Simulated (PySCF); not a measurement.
# B⁺, B²⁺: excitation energies in def2-TZVPPD, part 4 of 4

Aim: the excitation energy of boron from differences of total energies, at each level of theory, and how far each lands from the tabulated value where there is one.

PySCF 2.14.0; def2-TZVPPD, the non-relativistic Hamiltonian (point nucleus). The scripts are equivalent inputs of a driver's runs. Earlier steps stand in the parts before.

**8. B²⁺ [He] 2p1: the ladder of methods**

Level: UHF.

File input.py:

```python
from pyscf import gto, scf, dft, mp, cc
import basis_set_exchange as bse
mol = gto.M(atom="B 0 0 0", charge=2, spin=1, symmetry="D2h",
            basis=gto.basis.parse(bse.get_basis("def2-TZVPPD", elements=["B"], fmt="nwchem")))
mf = scf.UHF(mol)
mf.irrep_nelec = {'Ag': (1, 1), 'B2u': (1, 0)}
mf.kernel()
```

Log:

```text
damping factor = 0
level_shift factor = 0
DIIS = <class 'pyscf.scf.diis.CDIIS'>
diis_start_cycle = 1
diis_space = 10
diis_damp = 0
SCF conv_tol = 1e-09
SCF conv_tol_grad = None
number electrons alpha = 2  beta = 1
cycle= 1 E= -23.1532910541736  delta_E= -6.2e-05  |g|= 0.00174  |ddm|= 0.00291
cycle= 2 E= -23.1532913970024  delta_E= -3.43e-07  |g|= 0.000136  |ddm|= 0.000259
cycle= 3 E= -23.1532914003123  delta_E= -3.31e-09  |g|= 1.06e-05  |ddm|= 6.03e-05
cycle= 4 E= -23.1532914004281  delta_E= -1.16e-10  |g|= 3.9e-07  |ddm|= 2.05e-05
converged SCF energy = -23.1532914004281  <S^2> = 0.75003827  2S+1 = 2.0000383
```

It used 0.21 s of CPU time after the integrals (shared host).

The occupied shells:

```csv
shell,electrons,mean orbital energy (eV),spread (eV),rms radius (bohr)
1s α,1,-239.00,0,0.379
1s β,1,-238.35,0,0.379
2p α,1,-31.779,0,1.75
```

⟨S²⟩ = 0.750, ⟨L²⟩ = 2.00.

Spin-orbit constants on these orbitals (cm⁻¹; bare nucleus, screened nucleus, mean field): 2p 44.30, 26.58, 20.87. To first order in LS coupling the lowest level has J = 1/2 and lies 0.00259 eV below the centre of the term.

Level: LDA.

input.py differs from the last one in:

```diff
@@ -4,3 +4,3 @@
             basis=gto.basis.parse(bse.get_basis("def2-TZVPPD", elements=["B"], fmt="nwchem")))
-mf = scf.UHF(mol)
+mf = dft.UKS(mol, xc="LDA,VWN")
 mf.irrep_nelec = {'Ag': (1, 1), 'B2u': (1, 0)}
```

Log:

```text
damping factor = 0
level_shift factor = 0
DIIS = <class 'pyscf.scf.diis.CDIIS'>
diis_start_cycle = 1
diis_space = 10
diis_damp = 0
SCF conv_tol = 1e-09
SCF conv_tol_grad = None
number electrons alpha = 2  beta = 1
XC functionals = LDA,VWN
    P. A. M. Dirac.,  Math. Proc. Cambridge Philos. Soc. 26, 376 (1930)
    F. Bloch.,  Z. Phys. 57, 545 (1929)
    S. H. Vosko, L. Wilk, and M. Nusair.,  Can. J. Phys. 58, 1200 (1980)
cycle= 1 E= -22.9378184631468  delta_E= -0.00233  |g|= 0.0199  |ddm|= 0.0598
cycle= 2 E= -22.9378429493634  delta_E= -2.45e-05  |g|= 0.0025  |ddm|= 0.00453
cycle= 3 E= -22.937843371371  delta_E= -4.22e-07  |g|= 1.33e-05  |ddm|= 0.000582
cycle= 4 E= -22.9378433714089  delta_E= -3.79e-11  |g|= 5.4e-07  |ddm|= 9.18e-06
converged SCF energy = -22.9378433714089  <S^2> = 0.75001312  2S+1 = 2.0000131
```

It used 0.21 s of CPU time after the integrals (shared host).

Level: PBE.

input.py differs from the last one in:

```diff
@@ -4,3 +4,3 @@
             basis=gto.basis.parse(bse.get_basis("def2-TZVPPD", elements=["B"], fmt="nwchem")))
-mf = dft.UKS(mol, xc="LDA,VWN")
+mf = dft.UKS(mol, xc="PBE")
 mf.irrep_nelec = {'Ag': (1, 1), 'B2u': (1, 0)}
```

Log:

```text
damping factor = 0
level_shift factor = 0
DIIS = <class 'pyscf.scf.diis.CDIIS'>
diis_start_cycle = 1
diis_space = 10
diis_damp = 0
SCF conv_tol = 1e-09
SCF conv_tol_grad = None
number electrons alpha = 2  beta = 1
XC functionals = PBE
    J. P. Perdew, K. Burke, and M. Ernzerhof.,  Phys. Rev. Lett. 77, 3865 (1996)
    J. P. Perdew, K. Burke, and M. Ernzerhof.,  Phys. Rev. Lett. 78, 1396 (1997)
    J. P. Perdew, K. Burke, and M. Ernzerhof.,  Phys. Rev. Lett. 77, 3865 (1996)
    J. P. Perdew, K. Burke, and M. Ernzerhof.,  Phys. Rev. Lett. 78, 1396 (1997)
cycle= 1 E= -23.1931529185604  delta_E= -0.00109  |g|= 0.00331  |ddm|= 0.0571
cycle= 2 E= -23.1931540842907  delta_E= -1.17e-06  |g|= 0.000317  |ddm|= 0.000976
cycle= 3 E= -23.1931540931864  delta_E= -8.9e-09  |g|= 1.68e-05  |ddm|= 7.46e-05
cycle= 4 E= -23.1931540932585  delta_E= -7.21e-11  |g|= 6.52e-07  |ddm|= 7.34e-06
converged SCF energy = -23.1931540932585  <S^2> = 0.75001062  2S+1 = 2.0000106
```

It used 0.43 s of CPU time after the integrals (shared host).

Level: PBE0.

input.py differs from the last one in:

```diff
@@ -4,3 +4,3 @@
             basis=gto.basis.parse(bse.get_basis("def2-TZVPPD", elements=["B"], fmt="nwchem")))
-mf = dft.UKS(mol, xc="PBE")
+mf = dft.UKS(mol, xc="PBE0")
 mf.irrep_nelec = {'Ag': (1, 1), 'B2u': (1, 0)}
```

Log:

```text
damping factor = 0
level_shift factor = 0
DIIS = <class 'pyscf.scf.diis.CDIIS'>
diis_start_cycle = 1
diis_space = 10
diis_damp = 0
SCF conv_tol = 1e-09
SCF conv_tol_grad = None
number electrons alpha = 2  beta = 1
XC functionals = PBE0
    C. Adamo and V. Barone.,  J. Chem. Phys. 110, 6158 (1999)
    M. Ernzerhof and G. E. Scuseria.,  J. Chem. Phys. 110, 5029 (1999)
cycle= 1 E= -23.1968170052018  delta_E= -0.000632  |g|= 0.00296  |ddm|= 0.041
cycle= 2 E= -23.1968197216049  delta_E= -2.72e-06  |g|= 0.000211  |ddm|= 0.00257
cycle= 3 E= -23.1968197390779  delta_E= -1.75e-08  |g|= 1.45e-05  |ddm|= 0.000189
cycle= 4 E= -23.1968197391366  delta_E= -5.87e-11  |g|= 6.19e-07  |ddm|= 9.75e-06
converged SCF energy = -23.1968197391366  <S^2> = 0.75001517  2S+1 = 2.0000152
```

CPU time 0.45 s on a shared host, the integrals not counted.

Level: r2SCAN.

input.py differs from the last one in:

```diff
@@ -4,3 +4,3 @@
             basis=gto.basis.parse(bse.get_basis("def2-TZVPPD", elements=["B"], fmt="nwchem")))
-mf = dft.UKS(mol, xc="PBE0")
+mf = dft.UKS(mol, xc="R2SCAN")
 mf.irrep_nelec = {'Ag': (1, 1), 'B2u': (1, 0)}
```

Log:

```text
damping factor = 0
level_shift factor = 0
DIIS = <class 'pyscf.scf.diis.CDIIS'>
diis_start_cycle = 1
diis_space = 10
diis_damp = 0
SCF conv_tol = 1e-09
SCF conv_tol_grad = None
number electrons alpha = 2  beta = 1
XC functionals = R2SCAN
    J. W. Furness, A. D. Kaplan, J. Ning, J. P. Perdew, and J. Sun.,  J. Phys. Chem. Lett. 11, 8208-8215 (2020)
    J. W. Furness, A. D. Kaplan, J. Ning, J. P. Perdew, and J. Sun.,  J. Phys. Chem. Lett. 11, 9248-9248 (2020)
    J. W. Furness, A. D. Kaplan, J. Ning, J. P. Perdew, and J. Sun.,  J. Phys. Chem. Lett. 11, 8208-8215 (2020)
    J. W. Furness, A. D. Kaplan, J. Ning, J. P. Perdew, and J. Sun.,  J. Phys. Chem. Lett. 11, 9248-9248 (2020)
cycle= 1 E= -23.2261733609466  delta_E= -0.000867  |g|= 0.00393  |ddm|= 0.0418
cycle= 2 E= -23.2261784904271  delta_E= -5.13e-06  |g|= 0.000334  |ddm|= 0.00286
cycle= 3 E= -23.2261785316769  delta_E= -4.12e-08  |g|= 5.84e-06  |ddm|= 0.000245
cycle= 4 E= -23.2261785316935  delta_E= -1.66e-11  |g|= 3.92e-07  |ddm|= 4.75e-06
converged SCF energy = -23.2261785316935  <S^2> = 0.75003576  2S+1 = 2.0000358
```

It used 0.72 s of CPU time after the integrals (shared host).

Level: M06.

input.py differs from the last one in:

```diff
@@ -4,3 +4,3 @@
             basis=gto.basis.parse(bse.get_basis("def2-TZVPPD", elements=["B"], fmt="nwchem")))
-mf = dft.UKS(mol, xc="R2SCAN")
+mf = dft.UKS(mol, xc="M06")
 mf.irrep_nelec = {'Ag': (1, 1), 'B2u': (1, 0)}
```

Log:

```text
damping factor = 0
level_shift factor = 0
DIIS = <class 'pyscf.scf.diis.CDIIS'>
diis_start_cycle = 1
diis_space = 10
diis_damp = 0
SCF conv_tol = 1e-09
SCF conv_tol_grad = None
number electrons alpha = 2  beta = 1
XC functionals = M06
    Y. Zhao and D. G. Truhlar.,  Theor. Chem. Acc. 120, 215 (2008)
    Y. Zhao and D. G. Truhlar.,  Theor. Chem. Acc. 120, 215 (2008)
cycle= 1 E= -23.2448439553337  delta_E= -0.000352  |g|= 0.0017  |ddm|= 0.0328
cycle= 2 E= -23.2448450645667  delta_E= -1.11e-06  |g|= 0.000125  |ddm|= 0.00152
cycle= 3 E= -23.2448450715065  delta_E= -6.94e-09  |g|= 4.76e-06  |ddm|= 0.000111
cycle= 4 E= -23.244845071516  delta_E= -9.56e-12  |g|= 3.92e-07  |ddm|= 3.31e-06
converged SCF energy = -23.244845071516  <S^2> = 0.75003185  2S+1 = 2.0000319
```

It used 0.71 s of CPU time after the integrals (shared host).

Level: r2SCAN0.

input.py differs from the last one in:

```diff
@@ -4,3 +4,3 @@
             basis=gto.basis.parse(bse.get_basis("def2-TZVPPD", elements=["B"], fmt="nwchem")))
-mf = dft.UKS(mol, xc="M06")
+mf = dft.UKS(mol, xc="HYB_MGGA_XC_R2SCAN0")
 mf.irrep_nelec = {'Ag': (1, 1), 'B2u': (1, 0)}
```

Log:

```text
damping factor = 0
level_shift factor = 0
DIIS = <class 'pyscf.scf.diis.CDIIS'>
diis_start_cycle = 1
diis_space = 10
diis_damp = 0
SCF conv_tol = 1e-09
SCF conv_tol_grad = None
number electrons alpha = 2  beta = 1
XC functionals = HYB_MGGA_XC_R2SCAN0
    M. Bursch, H. Neugebauer, S. Ehlert, and S. Grimme.,  J. Chem. Phys. 156, 134105 (2022)
cycle= 1 E= -23.2209967701632  delta_E= -0.000555  |g|= 0.00391  |ddm|= 0.0328
cycle= 2 E= -23.2210033887221  delta_E= -6.62e-06  |g|= 0.000436  |ddm|= 0.0037
cycle= 3 E= -23.2210034980343  delta_E= -1.09e-07  |g|= 1.35e-05  |ddm|= 0.000545
cycle= 4 E= -23.2210034981365  delta_E= -1.02e-10  |g|= 7.47e-07  |ddm|= 1.7e-05
converged SCF energy = -23.2210034981365  <S^2> = 0.75003284  2S+1 = 2.0000328
```

It used 0.74 s of CPU time after the integrals (shared host).

Level: LC-wPBE.

input.py differs from the last one in:

```diff
@@ -4,3 +4,3 @@
             basis=gto.basis.parse(bse.get_basis("def2-TZVPPD", elements=["B"], fmt="nwchem")))
-mf = dft.UKS(mol, xc="HYB_MGGA_XC_R2SCAN0")
+mf = dft.UKS(mol, xc="LC_WPBE")
 mf.irrep_nelec = {'Ag': (1, 1), 'B2u': (1, 0)}
```

Log:

```text
damping factor = 0
level_shift factor = 0
DIIS = <class 'pyscf.scf.diis.CDIIS'>
diis_start_cycle = 1
diis_space = 10
diis_damp = 0
SCF conv_tol = 1e-09
SCF conv_tol_grad = None
number electrons alpha = 2  beta = 1
XC functionals = LC_WPBE
    O. A. Vydrov and G. E. Scuseria.,  J. Chem. Phys. 125, 234109 (2006)
cycle= 1 E= -23.1966790604098  delta_E= -0.00119  |g|= 0.00694  |ddm|= 0.0563
cycle= 2 E= -23.1967031161025  delta_E= -2.41e-05  |g|= 0.00116  |ddm|= 0.00786
cycle= 3 E= -23.1967042770271  delta_E= -1.16e-06  |g|= 0.000133  |ddm|= 0.00188
cycle= 4 E= -23.196704296866  delta_E= -1.98e-08  |g|= 1.32e-05  |ddm|= 0.000242
cycle= 5 E= -23.1967042970368  delta_E= -1.71e-10  |g|= 1.39e-06  |ddm|= 1.9e-05
converged SCF energy = -23.1967042970368  <S^2> = 0.75001209  2S+1 = 2.0000121
```

CPU time 0.63 s on a shared host, the integrals not counted.

Level: TPSS.

input.py differs from the last one in:

```diff
@@ -4,3 +4,3 @@
             basis=gto.basis.parse(bse.get_basis("def2-TZVPPD", elements=["B"], fmt="nwchem")))
-mf = dft.UKS(mol, xc="LC_WPBE")
+mf = dft.UKS(mol, xc="TPSS")
 mf.irrep_nelec = {'Ag': (1, 1), 'B2u': (1, 0)}
```

Log:

```text
damping factor = 0
level_shift factor = 0
DIIS = <class 'pyscf.scf.diis.CDIIS'>
diis_start_cycle = 1
diis_space = 10
diis_damp = 0
SCF conv_tol = 1e-09
SCF conv_tol_grad = None
number electrons alpha = 2  beta = 1
XC functionals = TPSS
    J. Tao, J. P. Perdew, V. N. Staroverov, and G. E. Scuseria.,  Phys. Rev. Lett. 91, 146401 (2003)
    J. P. Perdew, J. Tao, V. N. Staroverov, and G. E. Scuseria.,  J. Chem. Phys. 120, 6898 (2004)
    J. Tao, J. P. Perdew, V. N. Staroverov, and G. E. Scuseria.,  Phys. Rev. Lett. 91, 146401 (2003)
    J. P. Perdew, J. Tao, V. N. Staroverov, and G. E. Scuseria.,  J. Chem. Phys. 120, 6898 (2004)
cycle= 1 E= -23.2442747311903  delta_E= -0.000846  |g|= 0.00206  |ddm|= 0.0444
cycle= 2 E= -23.2442765621248  delta_E= -1.83e-06  |g|= 0.00016  |ddm|= 0.0015
cycle= 3 E= -23.2442765723517  delta_E= -1.02e-08  |g|= 1.46e-05  |ddm|= 8.94e-05
cycle= 4 E= -23.2442765723853  delta_E= -3.37e-11  |g|= 5.61e-07  |ddm|= 6.34e-06
converged SCF energy = -23.2442765723853  <S^2> = 0.75001746  2S+1 = 2.0000175
```

It used 0.75 s of CPU time after the integrals (shared host).

**9. B²⁺ [He] 2p1, continued**

Level: MP2 (valence and next inner shell).

Edit input.py of step 8 so:

```diff
@@ -4,4 +4,5 @@
             basis=gto.basis.parse(bse.get_basis("def2-TZVPPD", elements=["B"], fmt="nwchem")))
-mf = dft.UKS(mol, xc="TPSS")
+mf = scf.UHF(mol)
 mf.irrep_nelec = {'Ag': (1, 1), 'B2u': (1, 0)}
 mf.kernel()
+mp.UMP2(mf, frozen=0).kernel()
```

This step left no log, only its results.

CPU time 0.01 s on a shared host, the integrals not counted.

With 3 electrons correlated, the MP2 correlation energy is -0.01487 hartree (-0.00058 same spin, -0.01429 opposite spin); the SCS form gives -0.01734. Largest pairs of shells: 1s-1s -0.0135, 1s-2p -0.0014, 2p-2p 0.0000.

**10. Orbital energies side by side**

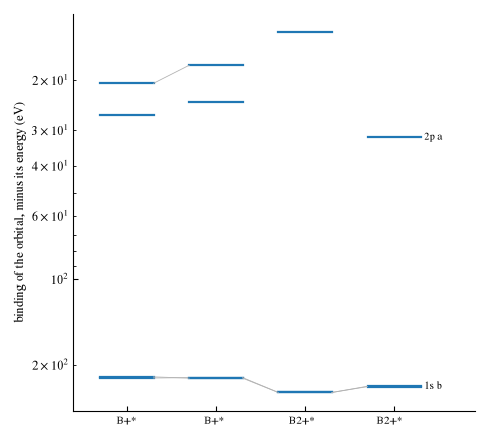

Hartree-Fock orbital energies of the states on a logarithmic scale (a, b: spin up and down; * marks an excited configuration).

**11. Differences of total energies**

Excitation energy: B⁺ [He] 2s2 (1S) → B⁺ [He] 2s1 2p1 (3P).

```
                                method  value (eV)  error (eV)
                                   UHF       3.136      -1.495
                                   LDA       4.075      -0.556
                                   PBE       3.966      -0.664
                                  PBE0       3.930      -0.701
                                r2SCAN       3.608      -1.022
                                   M06       4.179      -0.452
                               r2SCAN0       3.681      -0.950
                               LC-wPBE       3.894      -0.737
                                  TPSS       4.027      -0.604
                         MP2 (valence)       4.022      -0.609
                     SCS-MP2 (valence)       4.268      -0.363
    MP2 (valence and next inner shell)       4.020      -0.611
SCS-MP2 (valence and next inner shell)       4.270      -0.361
```

Reference: 4.631 eV (measured; NIST levels, between the centres of gravity of the two terms). Errors of the correlated levels include the incompleteness of this basis.

Excitation energy: B⁺ [He] 2s2 (1S) → B⁺ [He] 2s1 2p1, s spin flipped.

| method | value (eV) |
| --- | --- |
| UHF | 6.025 |
| LDA | 5.598 |
| PBE | 5.534 |
| PBE0 | 5.718 |
| r2SCAN | 5.431 |
| M06 | 5.670 |
| r2SCAN0 | 5.590 |
| LC-wPBE | 5.784 |
| TPSS | 5.596 |
| MP2 (valence) | 6.169 |
| SCS-MP2 (valence) | 6.198 |
| MP2 (valence and next inner shell) | 6.152 |
| SCS-MP2 (valence and next inner shell) | 6.188 |

The upper determinant mixes two multiplicities, so it lies between the two terms.

Excitation energy: B²⁺ [He] 2s1 (2S) → B²⁺ [He] 3d1 (2D).

```csv
method,value (eV)
UHF,24.267
LDA,23.816
PBE,23.703
PBE0,23.877
r2SCAN,23.703
M06,23.059
r2SCAN0,23.910
LC-wPBE,24.336
TPSS,23.679
MP2 (valence and next inner shell),24.280
SCS-MP2 (valence and next inner shell),24.281
```

**12. The energy differences, continued**

Excitation energy: B²⁺ [He] 2s1 (2S) → B²⁺ [He] 2p1 (2P).

```csv
method,value (eV)
UHF,6.044
LDA,5.353
PBE,5.288
PBE0,5.478
r2SCAN,5.366
M06,5.072
r2SCAN0,5.536
LC-wPBE,5.494
TPSS,5.318
MP2 (valence and next inner shell),6.024
SCS-MP2 (valence and next inner shell),6.031
```

The differences also use runs on B⁺ [He] 2s2 (1S), B²⁺ [He] 2s1 (2S), which are not shown here.

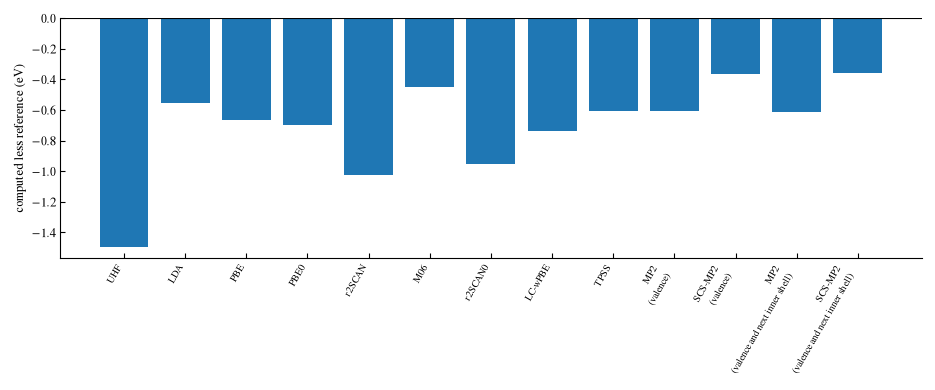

Computed less reference values by method.

**13. What came out**

The summary covers parts 1 to 4.

| quantity | value |
| --- | --- |
| excitation energy, B⁺ → [He] 2s1 2p1 | UHF 3.136, MP2 (valence and next inner shell) 4.020 eV; reference 4.631 |
| excitation energy, B⁺ → [He] 2s1 2p1, s spin flipped | UHF 6.025, MP2 (valence and next inner shell) 6.152 eV |
| excitation energy, B²⁺ → [He] 3d1 | UHF 24.267, MP2 (valence and next inner shell) 24.280 eV |
| excitation energy, B²⁺ → [He] 2p1 | UHF 6.044, MP2 (valence and next inner shell) 6.024 eV |

Accuracy by level (over 1 difference):

| method | mean absolute miss against the measured value (with the measured fine structure taken into account where it is known) (eV) |
| --- | --- |
| UHF | 1.495 |
| LDA | 0.556 |
| PBE | 0.664 |
| PBE0 | 0.701 |
| r2SCAN | 1.022 |
| M06 | 0.452 |
| r2SCAN0 | 0.950 |
| LC-wPBE | 0.737 |
| TPSS | 0.604 |
| MP2 (valence) | 0.609 |
| SCS-MP2 (valence) | 0.363 |
| MP2 (valence and next inner shell) | 0.611 |
| SCS-MP2 (valence and next inner shell) | 0.361 |

The coupled-cluster values of one difference were set aside by the checks on these runs and are not quoted; the lower level shown rests on the same reference and is no safer. SCS-MP2 (valence and next inner shell) lands nearest to the measured value (off by 0.36 eV), level with SCS-MP2 (valence); UHF misses by most (1.49 eV). PBE is off by -0.66 eV. The basis is finite, and no extrapolation was made.
